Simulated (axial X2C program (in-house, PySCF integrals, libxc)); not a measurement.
## Relativistic diatomic calculation, with input and output: Bk₂

- system: Bk₂, single determinant with Ω = 8.
- method: HF, two-component X2C with atomic mean-field Coulomb and Gaunt terms, Bk dyall-cv3z (cores contracted) (axial X2C program (in-house, PySCF integrals, libxc))

What the run reported:

- outcome: not converged
- hardware: 2 threads of Intel Xeon (Sapphire Rapids), 64 GiB of memory available, shared host
- wall time: 4.6 min (CPU time 9.3 min)

Diagnosis:

The run did not meet its convergence test, so its last values are not results. Hartree–Fock lacks correlation, so it usually binds too weakly. Caveats: some points did not converge.

The input:
```
{"zs": [97, 97], "q": 0, "bas": ["dyall-cv3z", "dyall-cv3z"], "levels": ["PBE0", "HF", "PBEsol", "BP86", "B3LYP"], "cc": true, "r0": 3.36, "thr": -1.0, "nmax": 140}
```

The line is the task of a batch: nuclear charges, charge, bases, the levels to run, a first guess of the distance and further settings. This report covers HF with spin-orbit coupling. The log is that of the reference distance 4.553 Å.

Launched within a batch (the task file carries these settings):
```bash
python <driver script> task.json out
```

Log:
```
two-component X2C + atomic mean field  HF
basis functions 426  fitting functions 1898  grid points 5808
iter        total energy     max residual
   1     -64266.205578532     1.07e+00
   2     -64266.284657373     1.30e-02
   3     -64266.288726592     5.22e-03
   4     -64266.289842262     2.54e-03
   5     -64266.290332595     1.95e-03
   6     -64266.290604090     1.53e-03
   7     -64266.290728604     1.28e-03
   8     -64266.290859787     8.96e-04
   9     -64266.290922864     6.14e-04
  10     -64266.290964098     4.05e-04
  11     -64266.290982991     3.54e-04
  12     -64266.290992120     3.17e-04
  13     -64266.290999805     3.10e-04
  14     -64266.291007105     3.35e-04
  15     -64266.291011894     3.53e-04
  16     -64266.291011648     3.53e-04
  17     -64266.291012393     3.56e-04
  18     -64266.291012845     3.57e-04
  19     -64266.291012924     3.58e-04
  20     -64266.291012528     3.56e-04
  21     -64266.291012769     3.57e-04
  22     -64266.291013372     3.60e-04
  23     -64266.291013732     3.62e-04
  24     -64266.291012746     3.58e-04
  25     -64266.291011482     3.52e-04
  26     -64266.291013402     3.58e-04
  27     -64266.291014533     3.62e-04
  28     -64266.291013998     3.60e-04
  29     -64266.291013082     3.56e-04
  30     -64266.291013749     3.59e-04
  31     -64266.291014524     3.62e-04
  32     -64266.291016635     3.70e-04
  33     -64266.291017648     3.75e-04
  34     -64266.291002466     3.13e-04
  35     -64266.290996673     2.80e-04
  36     -64266.290991988     2.50e-04
  37     -64266.290987745     2.12e-04
  38     -64266.290986019     1.90e-04
  39     -64266.290980580     1.45e-04
  40     -64266.290979198     9.78e-05
  41     -64266.290978417     9.21e-05
  42     -64266.290978195     7.03e-05
  43     -64266.290978130     5.70e-05
  44     -64266.290978245     4.13e-05
  45     -64266.290978431     3.80e-05
  46     -64266.290978613     3.76e-05
  47     -64266.290978780     3.75e-05
  48     -64266.290978921     3.72e-05
  49     -64266.290979082     3.72e-05
  50     -64266.290979238     3.71e-05
  51     -64266.290979368     3.68e-05
  52     -64266.290979454     3.61e-05
  53     -64266.290979477     3.52e-05
  54     -64266.290979537     3.52e-05
  55     -64266.290979635     3.53e-05
  56     -64266.290979759     3.55e-05
  57     -64266.290979918     3.59e-05
  58     -64266.290980093     3.62e-05
  59     -64266.290980238     3.60e-05
  60     -64266.290980465     3.66e-05
  61     -64266.290980626     3.62e-05
  62     -64266.290980729     3.54e-05
  63     -64266.290981050     3.68e-05
  64     -64266.290981235     3.60e-05
  65     -64266.290981514     3.65e-05
  66     -64266.290981656     3.54e-05
  67     -64266.290981862     3.54e-05
  68     -64266.290982037     3.54e-05
  69     -64266.290982090     3.58e-05
  70     -64266.290982135     3.61e-05
  71     -64266.290982208     3.63e-05
  72     -64266.290982265     3.65e-05
  73     -64266.290982276     3.67e-05
  74     -64266.290982260     3.69e-05
  75     -64266.290982208     3.72e-05
  76     -64266.290982148     3.72e-05
  77     -64266.290982064     3.72e-05
  78     -64266.290982115     3.69e-05
  79     -64266.290982243     3.68e-05
  80     -64266.290982375     3.69e-05
NOT converged
one-electron -89198.41903999  Coulomb 24970.65816163  exact exchange -1058.22015659  xc functional 0.00000000  nuclear repulsion 1093.57091534  atomic mean-field constant -73.88086276
```

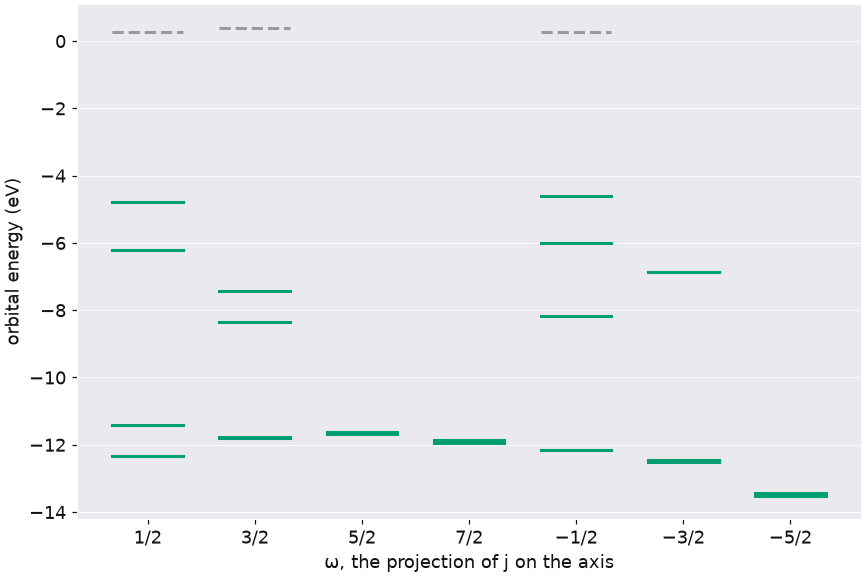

Fig. 1: Orbital energies near the frontier at 4.55 Å, filled (solid) and empty (dashed). The highest filled spinor (−1/2; 35 % Bk s, 35 % Bk s) lies at −4.61 eV, the lowest empty one (−1/2; 49 % Bk p, 48 % Bk p) at 0.26 eV.
